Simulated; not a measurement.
# Which axis? Three views of NaI

NaI (space group P4/nmm, No. 129), a = 5.572 Å and c = 4.372 Å. The picture shows the structure after relaxing cell and atoms with PBEsol.

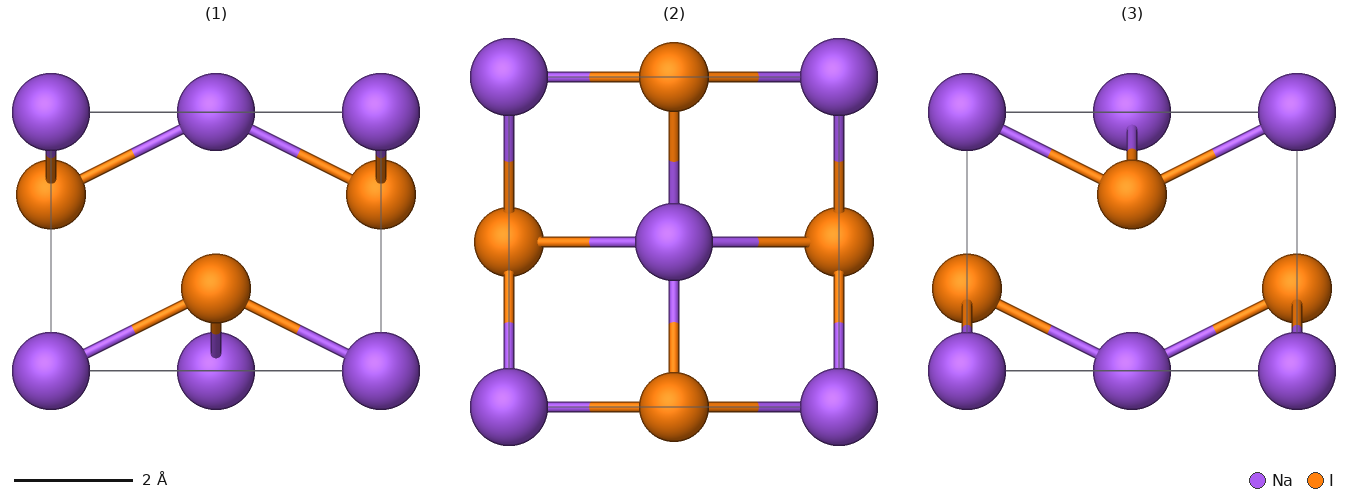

**Which panel looks down c?** Panel (2). Down c the outline of a tetragonal cell is a square, 5.57 Å on a side. The other two show rectangles of 5.57 by 4.37 Å.

Atoms that lie behind one another merge in such a view: the 14 balls drawn show at 9 places down a, 9 places down b and 9 places down c.

This arrangement was built for the calculation; it isn't taken from a measured crystal.

Run time: 13 s on 4 threads of AMD EPYC 7R13 (Zen 3), shared host (cell relaxation, PBEsol, NaI, 4 atoms, k-mesh 6×6×6, cutoff 420 eV).
